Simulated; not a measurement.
# Band structure of Ga₂STe bilayer

Ga₂STe bilayer, with a = 3.850 Å in the plane. The plot shows bands calculated with the PBE functional (a plane-wave cutoff of 420 eV and 12 × 12 × 1 k-points). Zero is the top of the valence band.

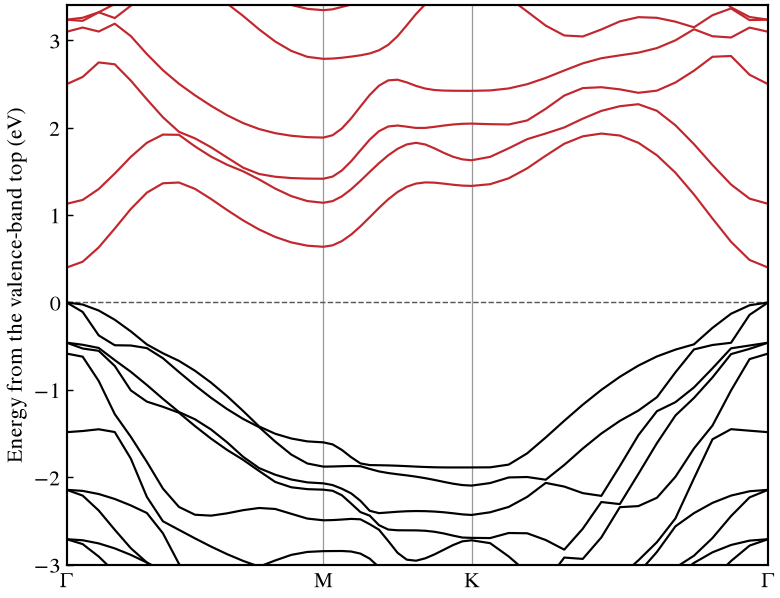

Both band edges lie at Γ on this path. The gap is 0.40 eV and direct on this path, to within 0.01 eV. Spin–orbit coupling is left out.

| point | highest filled (eV) | lowest empty (eV) | difference (eV) |
| --- | --- | --- | --- |
| Γ | 0.00 | 0.40 | 0.40 |
| M | −1.60 | 0.64 | 2.24 |
| K | −1.89 | 1.33 | 3.22 |

The run (SCF, bands and DOS, PBE-D3(BJ), Ga2TeS, 8 atoms, k-mesh 12×12×1, cutoff 420 eV) took 34 s on 4 threads of Intel Xeon Platinum 8488C (Sapphire Rapids), shared host.
